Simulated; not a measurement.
**Mn$_{3}$Cu: single-point calculation**

The run: single-point calculation of Mn$_{3}$Cu (4 atoms in the cell). Method and program: DFT PBE, scalar-relativistic, plane waves, PAW, spin-polarised.

The structure was built on a prototype by a generator; it need not be a known phase. It belongs to a series of runs on one base structure; here: volume afm0: 0.92 V/V0. Figures and captions count atoms from 1; the log counts them from 0 in places.

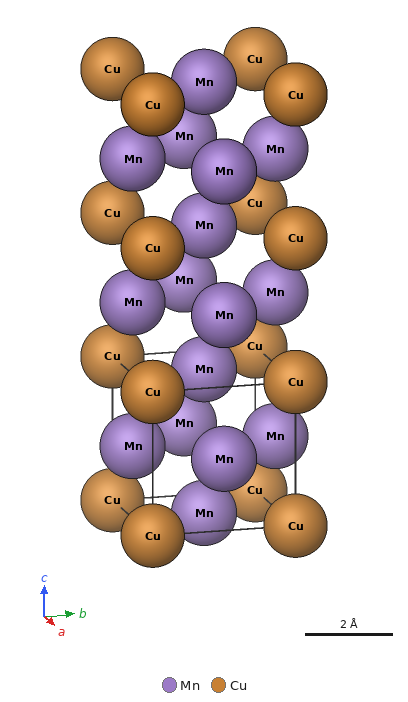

Fig. 1: The input geometry (spheres-only view of the cell of the calculation, repeated 1 × 1 × 3, seen slightly off an axis). An atom can appear more than once, as a periodic image.

**Summary**

- outcome: converged
- space group (tolerance 0.01 Å): Pm-3m (221)
- electrons treated: 64
- free energy: −18320.5734 eV
- Fermi energy: 21.671 eV
- gap on the k-point mesh: none (metallic)
- net moment of the cell: 0.92 μB
- integrated absolute moment: 4.74 μB
- pressure: 31.62 GPa
- largest force (length of the vector): under 0.001 eV/Å
- hardware: 1 thread of Intel Xeon @ 2.50GHz (Skylake/Cascade Lake), 32 GiB of memory available, shared host
- wall time: 1.7 min
- peak memory: 0.78 GiB

**Remarks**

The cell is under a pressure of 32 GPa at this level, so it is not at its equilibrium volume.

**Input file**
```yaml
crystal:
  lattice:
    - [3.4374504374, 0.0, 0.0]
    - [0.0, 3.4374504374, 0.0]
    - [0.0, 0.0, 3.4374504374]
  atoms:
    - { symbol: Mn, position: [0.0, 0.5, 0.5], spin: 4.0 }
    - { symbol: Mn, position: [0.5, 0.0, 0.5], spin: 4.0 }
    - { symbol: Mn, position: [0.5, 0.5, 0.0], spin: -4.0 }
    - { symbol: Cu, position: [0.0, 0.0, 0.0] }
basis:
  ecutwfc: 420
kpoints:
  mp_grid: { grid: [12, 12, 12] }
hamiltonian:
  xc: pbe
scf:
  occupations: { method: gaussian, width: 0.1 }
  lower_state_search: "off"
output:
  forces: true
  stress: true
  eigenvalues: true
  populations: true
  write_density: true
  write_potential: true
  elf: true
  volumetric_format: npy
magnetization:
  spin_polarized: true
```

Run as:
```bash
dft run input.yaml --threads 1 --pin off --max-ram 2560MiB --backend cpu --events-out ev --progress --plain --runs-dir out
```

**What the program printed**
```
Engine: dft, x86_64-unknown-linux-gnu
Pseudopotentials: kind: paw
Pseudopotential: Mn, paw, valence charge 15, recommended cutoff 420 eV (normal), Mn.paw
Pseudopotential: Cu, paw, valence charge 19, recommended cutoff 420 eV (normal), Cu.paw
Functional definition: PBE
  parameter kappa = 0.804
  parameter beta = 0.06672455060314922
  exchange = pbe_x(kappa = kappa, mu = beta*pi^2/3)
  correlation = pbe_c(beta = beta)
Crystal: 4 atoms, lattice volume = 40.617 Å³
Basis set: ecut = 420 eV, 751 PW (Γ), exchange–correlation on 48×48×48 points (8 copies of the dense FFT grid, shifted against one another)
Bands: 46, of which v1, the nominal top of the filled ones, is band 32 counted from 1 (31 counted from 0)
Symmetry: 16 space group operations
Space group: P4/mmm (ITA 123), of the structure as read, at distance tolerance 3.4e-5 Å
Magnetic group: BNS 123.339 (UNI 999), of the structure as read, at distance tolerance 3.4e-5 Å
k-points: 196 of 1728
Non-local potential: Mn, projectors of the file, l = 0: 3, l = 1: 2, l = 2: 3, l = 3: 1
Non-local potential: Cu, projectors of the file, l = 0: 3, l = 1: 2, l = 2: 3, l = 3: 1
PAW form: soft (Blöchl's): semilocal exchange-correlation on the pseudo side does not see the compensation charge
PAW one-centre angular grid: Mn, 590 points (default); XC on 64 Gauss nodes
PAW one-centre angular grid: Cu, 590 points (default); XC on 64 Gauss nodes
Initial density: superposition of atomic densities (chi_scale 0.1, normalization cell)
Starting moments: Σ|m| = 12 μB on 3 of 4 sites
Initial wavefunctions: pseudopotential atomic-orbital guess
Functional: x = pbe(κ = 0.804, μ = 0.2195149727645171), c = pbe(β = 0.06672455060314922)
SCF iter   1: F=—  HF=-18328.226360 eV  |F-HF|=—  |Δ(HF+E_count)|=         —  Δρ=4.33e-1 (↑4.04e-1 ↓4.33e-1)  dr2=2.16e2  dr2_m=7.48e0  M=1.832 μB ∫|m|=6.961 μB  β_m=0.30  ethr=3.10e-3  ⟨swp⟩=4.8  Hψ=58275  notcnv=0  defer=361
preconditioner: auto → Kerker (q_TF=auto, 2.943 Å⁻¹)  [metal: Δε(μ)=0.004 eV  Ē_g=9.783 eV  σ=0.100 eV  W_gap=0.02  n_scr=18 (ndim 8)  ℏωp=33.0 eV  f_vac=0.000  D(μ)=4.91/eV (n_scr^D=80)]
spin=Collinear: Kerker preconditioning applied to the charge; magnetization (m = ρ↑ − ρ↓) channel mixes plain (no charge-response kernel on spin).
SCF iter   2: F=—  HF=-18332.162720 eV  |F-HF|=—  |Δ(HF+E_count)|=    3.94e0  Δρ=2.51e-1 (↑2.51e-1 ↓2.19e-1)  dr2=3.59e1  dr2_m=5.91e0  M=2.059 μB ∫|m|=7.788 μB  β_m=0.30  ethr=3.10e-3  ⟨swp⟩=4.0  Hψ=59476  notcnv=0  defer=2341
SCF iter   3: F=—  HF=-18320.262082 eV  |F-HF|=—  |Δ(HF+E_count)|=    1.19e1  Δρ=1.41e-1 (↑1.41e-1 ↓1.23e-1)  dr2=5.37e0  dr2_m=4.32e0  M=1.917 μB ∫|m|=8.076 μB  β_m=0.30  ethr=3.10e-3  ⟨swp⟩=3.2  Hψ=47605  notcnv=0  defer=2342
SCF iter   4: F=—  HF=-18319.938022 eV  |F-HF|=—  |Δ(HF+E_count)|=   3.24e-1  Δρ=1.24e-1 (↑1.15e-1 ↓1.24e-1)  dr2=6.14e0  dr2_m=3.57e0  M=1.902 μB ∫|m|=8.174 μB  β_m=0.30  ethr=3.10e-3  ⟨swp⟩=3.2  Hψ=41973  notcnv=0  defer=2374
SCF iter   5: F=—  HF=-18319.300821 eV  |F-HF|=—  |Δ(HF+E_count)|=   6.37e-1  Δρ=9.63e-2 (↑9.19e-2 ↓9.63e-2)  dr2=1.06e-1  dr2_m=3.27e0  M=1.862 μB ∫|m|=8.273 μB  β_m=0.30  ethr=3.10e-3  ⟨swp⟩=2.1  Hψ=27703  notcnv=0  defer=2339
Mixer restart at iter 5: flushing history
spin-set hold released at iteration 5 (the charge has settled, or the pull on large starting moments outlasts its swing): the magnetisation degrees of freedom join the quasi-Newton model from the next iteration; the mixer history was flushed
SCF iter   6: F=—  HF=-18319.666513 eV  |F-HF|=—  |Δ(HF+E_count)|=   3.66e-1  Δρ=8.33e-2 (↑8.33e-2 ↓7.61e-2)  dr2=1.40e-1  dr2_m=2.30e0  M=1.818 μB ∫|m|=7.915 μB  β_m=0.65  ethr=1.65e-4  ⟨swp⟩=2.3  Hψ=29376  notcnv=0  defer=2343
SCF iter   7: F=—  HF=-18321.191330 eV  |F-HF|=—  |Δ(HF+E_count)|=    1.52e0  Δρ=9.96e-2 (↑7.28e-2 ↓9.96e-2)  dr2=7.65e0  dr2_m=4.21e-1  M=1.597 μB ∫|m|=6.914 μB  β_m=0.22  ethr=1.65e-4  ⟨swp⟩=3.6  Hψ=44726  notcnv=0  defer=2425  recentre
SCF iter   8: F=—  HF=-18320.191665 eV  |F-HF|=—  |Δ(HF+E_count)|=    1.00e0  Δρ=5.07e-2 (↑5.07e-2 ↓4.48e-2)  dr2=3.68e-2  dr2_m=8.37e-1  M=1.682 μB ∫|m|=7.168 μB  β_m=0.44  ethr=1.65e-4  ⟨swp⟩=3.4  Hψ=44115  notcnv=0  defer=2482
SCF iter   9: F=—  HF=-18320.535867 eV  |F-HF|=—  |Δ(HF+E_count)|=   3.44e-1  Δρ=1.85e-2 (↑7.80e-3 ↓1.85e-2)  dr2=6.00e-2  dr2_m=5.45e-2  M=1.256 μB ∫|m|=5.729 μB  β_m=0.41  ethr=5.74e-5  ⟨swp⟩=2.3  Hψ=33031  notcnv=0  defer=2448
SCF iter  10: F=—  HF=-18320.553965 eV  |F-HF|=—  |Δ(HF+E_count)|=   1.81e-2  Δρ=1.57e-2 (↑1.57e-2 ↓7.01e-3)  dr2=6.26e-2  dr2_m=4.01e-2  M=1.132 μB ∫|m|=5.390 μB  β_m=0.59  ethr=5.74e-5  ⟨swp⟩=2.1  Hψ=24096  notcnv=0  defer=2453
SCF iter  11: F=—  HF=-18320.571127 eV  |F-HF|=—  |Δ(HF+E_count)|=   1.72e-2  Δρ=7.91e-3 (↑7.91e-3 ↓5.78e-3)  dr2=3.13e-2  dr2_m=5.81e-3  M=1.017 μB ∫|m|=5.016 μB  β_m=0.80  ethr=5.74e-5  ⟨swp⟩=1.5  Hψ=20231  notcnv=0  defer=2453
SCF iter  12: F=—  HF=-18320.574893 eV  |F-HF|=—  |Δ(HF+E_count)|=   3.77e-3  Δρ=4.17e-3 (↑4.17e-3 ↓3.26e-3)  dr2=1.46e-2  dr2_m=8.65e-4  M=0.950 μB ∫|m|=4.812 μB  β_m=0.76  ethr=4.90e-5  ⟨swp⟩=1.6  Hψ=20698  notcnv=0  defer=2448
SCF iter  13: F=—  HF=-18320.573299 eV  |F-HF|=—  |Δ(HF+E_count)|=   1.59e-3  Δρ=1.37e-3 (↑1.37e-3 ↓1.02e-3)  dr2=1.62e-3  dr2_m=1.68e-4  M=0.937 μB ∫|m|=4.770 μB  β_m=0.77  ethr=2.29e-5  ⟨swp⟩=2.0  Hψ=18973  notcnv=0  defer=2446
SCF iter  14: F=—  HF=-18320.573404 eV  |F-HF|=—  |Δ(HF+E_count)|=   1.05e-4  Δρ=1.29e-3 (↑1.29e-3 ↓4.87e-4)  dr2=1.01e-3  dr2_m=1.33e-4  M=0.930 μB ∫|m|=4.758 μB  β_m=0.85  ethr=2.53e-6  ⟨swp⟩=2.5  Hψ=23231  notcnv=0  defer=2431
SCF iter  15: F=—  HF=-18320.573376 eV  |F-HF|=—  |Δ(HF+E_count)|=   2.79e-5  Δρ=5.76e-4 (↑5.76e-4 ↓4.20e-4)  dr2=2.01e-4  dr2_m=5.14e-5  M=0.931 μB ∫|m|=4.761 μB  β_m=0.93  ethr=1.58e-6  ⟨swp⟩=1.1  Hψ=15632  notcnv=0  defer=2431
SCF iter  16: F=—  HF=-18320.573393 eV  |F-HF|=—  |Δ(HF+E_count)|=   1.65e-5  Δρ=1.63e-4 (↑1.63e-4 ↓1.05e-4)  dr2=1.81e-5  dr2_m=1.91e-6  M=0.921 μB ∫|m|=4.739 μB  β_m=0.96  ethr=3.15e-7  ⟨swp⟩=2.1  Hψ=20871  notcnv=0  defer=2431
SCF iter  17: F=—  HF=-18320.573399 eV  |F-HF|=—  |Δ(HF+E_count)|=   6.43e-6  Δρ=1.14e-4 (↑9.80e-5 ↓1.14e-4)  dr2=1.27e-5  dr2_m=1.28e-6  M=0.919 μB ∫|m|=4.738 μB  β_m=0.98  ethr=2.82e-8  ⟨swp⟩=1.5  Hψ=18476  notcnv=0  defer=2432
SCF iter  18: F=—  HF=-18320.573400 eV  |F-HF|=—  |Δ(HF+E_count)|=   1.15e-6  Δρ=1.56e-4 (↑1.56e-4 ↓1.00e-4)  dr2=2.69e-5  dr2_m=4.28e-7  M=0.920 μB ∫|m|=4.739 μB  β_m=0.81  ethr=1.99e-8  ⟨swp⟩=1.7  Hψ=18197  notcnv=0  defer=2432
SCF iter  19: F=—  HF=-18320.573399 eV  |F-HF|=—  |Δ(HF+E_count)|=   1.18e-6  Δρ=5.51e-5 (↑5.51e-5 ↓3.50e-5)  dr2=2.97e-6  dr2_m=8.29e-8  M=0.919 μB ∫|m|=4.738 μB  β_m=0.81  ethr=1.99e-8  ⟨swp⟩=1.0  Hψ=15593  notcnv=0  defer=2432
SCF iter  20: F=—  HF=-18320.573399 eV  |F-HF|=—  |Δ(HF+E_count)|=   6.97e-8  Δρ=4.45e-5 (↑4.45e-5 ↓3.10e-5)  dr2=2.44e-6  dr2_m=3.65e-8  M=0.919 μB ∫|m|=4.739 μB  β_m=0.68  ethr=4.65e-9  ⟨swp⟩=2.0  Hψ=18871  notcnv=0  defer=2432
SCF iter  21: F=—  HF=-18320.573399 eV  |F-HF|=—  |Δ(HF+E_count)|=   1.23e-7  Δρ=1.45e-5 (↑1.45e-5 ↓8.66e-6)  dr2=2.31e-7  dr2_m=4.38e-9  M=0.918 μB ∫|m|=4.739 μB  β_m=0.70  ethr=3.81e-9  ⟨swp⟩=1.0  Hψ=15598  notcnv=0  defer=2432
SCF iter  22: F=-18320.573399 eV  HF=-18320.573399 eV  |F-HF|=4.49e-9  |Δ(HF+E_count)|=   8.04e-9  Δρ=2.87e-6 (↑2.87e-6 ↓2.62e-6)  dr2=8.43e-9  dr2_m=3.83e-10  M=0.918 μB ∫|m|=4.738 μB  ethr=1.56e-10  ⟨swp⟩=12.9  Hψ=119891  notcnv=0
SCF 1 converged in 22 iterations: F = -18320.573399 eV  dr2 = 8.43e-9
  greatest PAW one-centre occupation: 1.000 electrons in one spin orbital (limit 2), on the Cu atom at site 3 (counted from 0), in its partial waves of l = 0
```

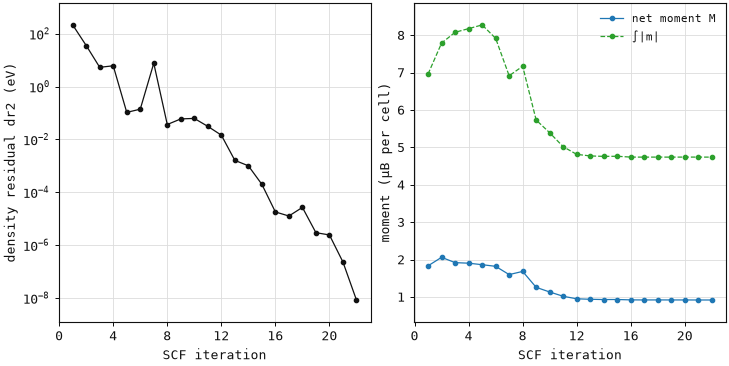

Fig. 2: Convergence of the self-consistent field: density residual dr2 and magnetic moment against the SCF iteration. The residual falls unevenly and jumps up by a factor of two or more 2 times on the way down. The net moment goes from 1.8 to 0.9 μB per cell.

```
SCF converged after 22 iterations
Magnetization: 0.9183 μB (32.4592 up, 31.5408 down)
Absolute magnetization: 4.7437 μB (∫|ρ↑−ρ↓|, with the PAW one-centre terms)
Spin contamination: 1.3307 ħ² per cell (⟨S²⟩ above its minimum at these occupations)
Per-site moments (μB) at R_I (Å): [(1.3356576370678979, 1.0026408621397593), (1.3356576370678965, 1.0026408621397593), (-1.7838956647680153, 1.0026408621397593), (0.009488877487866774, 1.0026408621397593)]
Free energy (F): -18320.573399 eV
Harris-Foulkes:  -18320.573399 eV  (|F-HF|=4.49e-9)
Internal energy: -18320.552214 eV  (E = F + TS)
E sigma→0 (E₀):  -18320.562806 eV
Entropy (-TS):   -0.021185 eV (-5.296 meV/atom)
Fermi energy:    21.671197 eV
--- Per-component energies (eV) ---
  E_band       = -710.715385
  E_kinetic    = 1232.522353
  E_local      = -8388.297948  (includes V_loc(G=0)·N_el)
  E_nonlocal   = 1095.891181
  E_hartree    = 3617.070749
  E_xc         = -441.042783
  E_vxc        = -566.302503  (∫ρ·V_xc dr)
  E_paw        = -5546.445327  (= ΣΔE_a)
  E_vpaw       = -1318.667864  (= ΣTr[D̂ρ^β])
  E_aug_tail   = 0.000299  (compensation charges beyond the density's cutoff)
  E_ewald      = -9890.250738
  E_smearing   = -0.021185  (= −TS)
  E_closure    = 0.000000  (closes the sum)
  Σ components = -18320.573399   (vs F -18320.573399, Δ=0.00e0)
--- Forces (eV/Å), atoms counted from 1 ---
  atom   1  Mn     0.00000000     0.00000000     0.00000000
  atom   2  Mn     0.00000000     0.00000000     0.00000000
  atom   3  Mn     0.00000000     0.00000000     0.00000000
  atom   4  Cu    -0.00000000    -0.00000000     0.00000000
  max |Σ_I F_I| component: 1.85e-28 eV/Å
--- Stress (GPa, compression-positive) ---
       32.239313       0.000000       0.000000
        0.000000      32.239313       0.000000
        0.000000       0.000000      30.385293
  P = ⅓ Tr σ = 31.6213 GPa (316.213 kbar)
--- Band table (eV; the first three rows and the last of 392) ---
  k-point 0 ↑: bands = ["-92.1375", "-58.2859", "-58.1519", "-56.7431", "-49.4868", "-49.4868", "-49.4857", "-27.1987", "-27.1681", "-27.1681", "-27.0367", "-26.7308", "-26.7308", "-25.5323", "-25.4923", "-25.4923", "12.1241", "15.6660", "15.7833", "16.0503", "16.4038", "16.4038", "16.5225", "19.0190", "19.1968", "19.1968", "19.9436", "20.3446", "21.6950", "21.6950", "22.0550", "22.7774", "23.1077", "23.3663", "23.4183", "23.8981", "23.8981", "24.3187", "24.3615", "24.3615", "32.7390", "33.3064", "33.3663", "36.2750", "36.2750", "36.5381"]
  k-point 1 ↑: bands = ["-92.1375", "-58.2855", "-58.1518", "-56.7434", "-49.4868", "-49.4868", "-49.4857", "-27.1961", "-27.1667", "-27.1667", "-27.0375", "-26.7302", "-26.7302", "-25.5372", "-25.4946", "-25.4946", "12.2248", "15.7086", "15.8361", "16.0971", "16.4433", "16.4433", "16.5533", "18.9872", "19.2114", "19.2114", "19.8829", "20.3673", "21.5295", "21.5295", "22.0485", "22.7634", "22.9801", "23.2958", "23.4185", "23.4225", "23.4225", "24.0079", "25.0193", "25.0193", "32.8311", "33.3432", "33.7127", "36.1820", "36.1820", "36.3045"]
  k-point 2 ↑: bands = ["-92.1375", "-58.2846", "-58.1517", "-56.7444", "-49.4868", "-49.4868", "-49.4857", "-27.1891", "-27.1628", "-27.1628", "-27.0398", "-26.7286", "-26.7286", "-25.5507", "-25.5010", "-25.5010", "12.5221", "15.8182", "15.9846", "16.2348", "16.5602", "16.5602", "16.6426", "18.8950", "19.2353", "19.2353", "19.6962", "20.4376", "21.1429", "21.1429", "22.0299", "22.4952", "22.7257", "22.9080", "22.9080", "23.0899", "23.4160", "23.4189", "26.0054", "26.0054", "32.8988", "33.2764", "34.8937", "35.6390", "35.6390", "35.7676"]
  k-point 195 ↓: bands = ["-92.1148", "-58.7296", "-56.7183", "-56.7183", "-49.4811", "-49.4811", "-49.4367", "-27.5525", "-27.5525", "-27.5441", "-25.7700", "-25.7662", "-25.4916", "-25.4916", "-25.2996", "-25.2151", "15.7764", "16.0398", "16.0398", "16.0787", "17.7768", "17.8008", "18.8962", "19.0234", "19.0234", "19.5585", "20.5818", "20.5818", "21.0507", "21.0507", "21.3077", "21.3738", "22.0229", "22.0604", "22.8712", "22.8712", "23.2122", "23.6064", "23.8052", "23.8052", "28.8952", "30.3631", "30.5114", "30.5114", "42.2318", "42.2685"]
--- Löwdin populations: 4 sites ---
  site symbol       q [e]    m [muB]
     0     Mn     14.9260     1.4236
     1     Mn     14.9260     1.4236
     2     Mn     14.8636    -1.9082
     3     Cu     18.5415     0.0034
  spilling = 0.011607 (of n_electrons = 64.000000)
```

**File populations.tsv**
```
# site	symbol	l	j	q_up	q_dn
# orbitals = lowdin
# n_electrons = 64.000000
# spilling = 0.011607
0	Mn	0_3S	-	0.998720	0.998821
0	Mn	0_4S	-	0.433401	0.432173
0	Mn	1_3P	-	2.997364	2.997219
0	Mn	2_3D	-	3.745310	2.322988
1	Mn	0_3S	-	0.998720	0.998821
1	Mn	0_4S	-	0.433401	0.432173
1	Mn	1_3P	-	2.997364	2.997219
1	Mn	2_3D	-	3.745310	2.322988
2	Mn	0_3S	-	0.998826	0.998671
2	Mn	0_4S	-	0.436493	0.442945
2	Mn	1_3P	-	2.997444	2.997272
2	Mn	2_3D	-	2.044916	3.947041
3	Cu	0_3S	-	0.995947	0.995943
3	Cu	0_4S	-	0.479548	0.491619
3	Cu	1_3P	-	2.998825	2.998707
3	Cu	2_3D	-	4.798166	4.782787
```

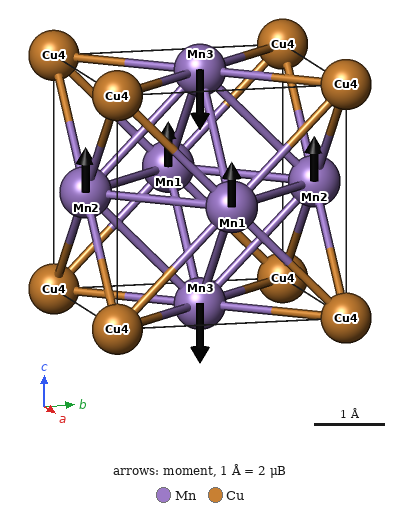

Fig. 3: Magnetic moments of the sites as black arrows (ball-and-stick view of the cell of the calculation, seen slightly off an axis; atoms are numbered from 1 in the order of the input); small moments hardly show. The run is collinear, so the axis drawn is arbitrary. Site moments: Mn3 (−1.78 μB); Mn1, Mn2 (1.34 μB). They are counted near the atoms and needn't add up to the moment of the cell.

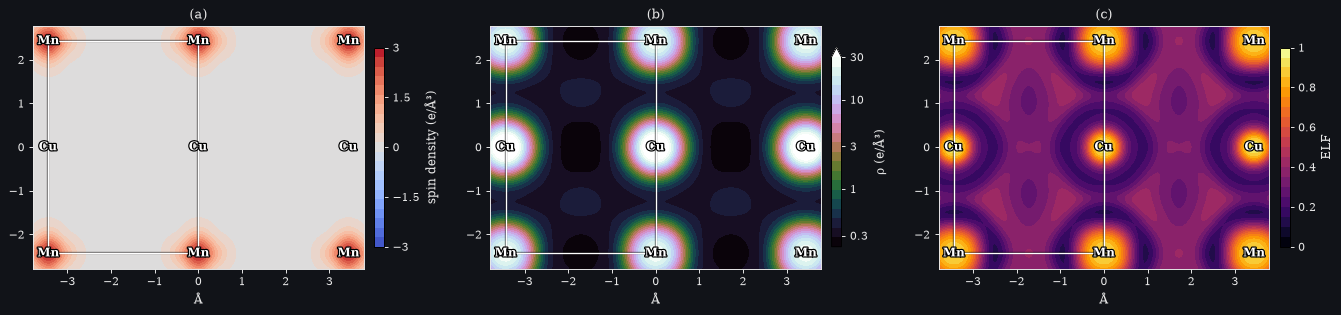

Fig. 4: (a) spin density (up minus down); (b) valence electron density; (c) electron localisation function on the (101) plane of the conventional cell of the magnetic structure. Atoms in the plane: Mn and Cu. Mn–Cu (2.43 Å): ρ is about 0.38 e/Å³ halfway; the ELF is about 0.25 at the midpoint (no localised pair between them). Away from the nuclei the density in this plane falls to 0.23 e/Å³ at its lowest. The strong features right at Mn and Cu lie inside the PAW spheres (semicore, d or f shells) and say nothing about bonding. The spin density sits on Mn: +1.3 μB (×2) and −1.8 μB in one cell of 4 atoms: ferrimagnetic. The cell of the calculation (4 atoms) carries 0.9 μB net. The fields are those of the smooth PAW valence density.

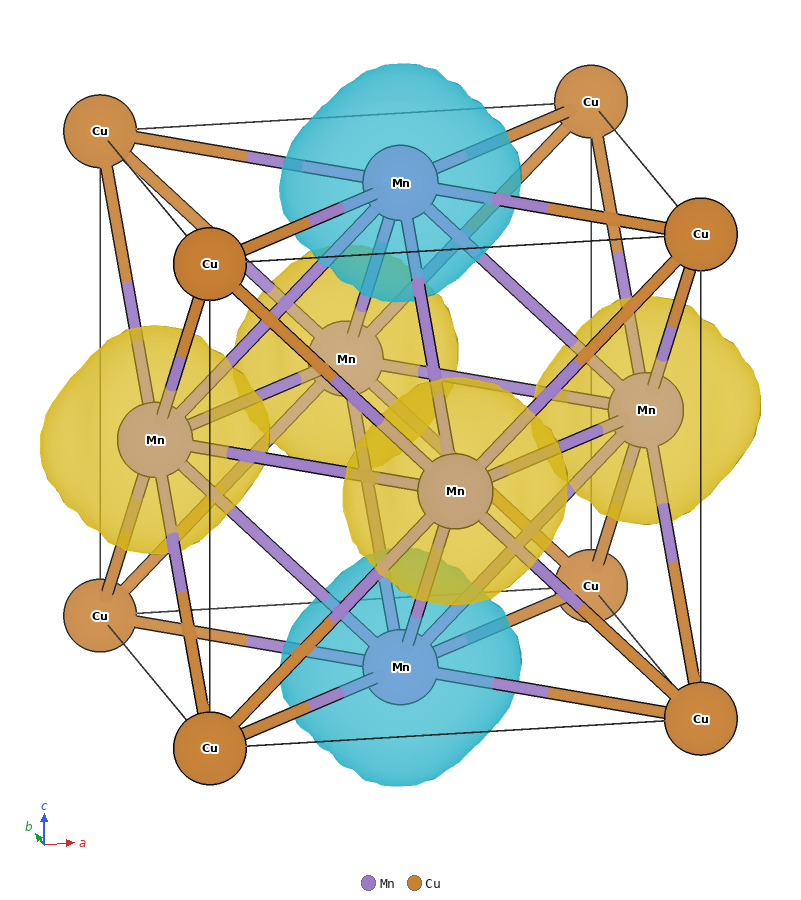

Fig. 5: Isosurfaces of the spin density (up minus down) at +0.2 (yellow) and −0.2 e/Å³ (cyan), seen slightly off an axis. Sticks mark near contacts. The outline is the cell set on symmetry axes of the magnetic structure. The spin density sits on Mn: +1.3 μB (×2) and −1.8 μB in one cell of 4 atoms: ferrimagnetic. The cell of the calculation (4 atoms) carries 0.9 μB net.
